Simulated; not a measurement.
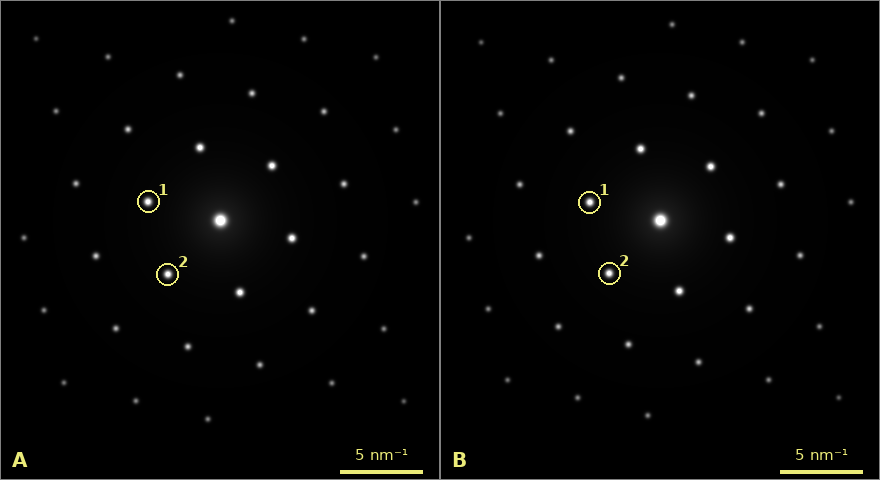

Kinematic electron diffraction patterns (300 kV, B = 0.5 Å², same scale) along [110] of the run's own cell, for the start and the end of one relaxation of Li2Nb with DFT PBE, scalar-relativistic, plane waves, PAW. k mesh 20×20×20. The start is a generated model structure, and the relaxation ends in the nearest stationary point of its symmetry, not necessarily the ground state. Spot 1 is -1 1 -1 and spot 2 is -1 1 0 in both.

Start structure:

```yaml
crystal:
  lattice:
    - [-1.24718, 2.19514, 4.59337]
    - [1.24718, -2.19514, 4.59337]
    - [1.24718, 2.19514, -4.59337]
  atoms:
    - { symbol: Li, position: [0.67595, 0.67595, 0.00000] }
    - { symbol: Li, position: [0.32405, 0.32405, 0.00000] }
    - { symbol: Nb, position: [0.00000, 0.00000, 0.00000] }
```

> Which pattern belongs to the start structure, and which to the relaxed one?

A is the start: its cell gives d(1) = 2.195 Å, d(2) = 2.169 Å and an angle of 60.4°. B is the relaxed structure, with d(1) = 2.254 Å (+2.7 %), d(2) = 2.213 Å (+2.0 %) and 60.6°.

> What did the relaxation do to the structure and the energy?

The volume changed by +1.4 % to 17.01 Å³ an atom; with the mean shift removed, the atoms moved by up to 0.06 Å relative to the cell; the space group stayed Immm (No. 71); the free energy fell by 4.6 meV an atom. Relaxed cell: a = 5.153 Å, b = 5.153 Å, c = 5.153 Å, α = 151.47°, β = 128.13°, γ = 60.26°.

Run time: the PBE cell relaxation behind this (3 atoms in its input) needed 2.2 min of wall time on one thread of Intel Xeon 6975P-C (Granite Rapids), with a peak memory of 1.1 GiB. Command: `dft run input.yaml --threads 1 --pin off --max-ram 2560MiB --backend cpu --events-out ev --progress --plain --runs-dir out`. The host was shared, and the program was a development build.
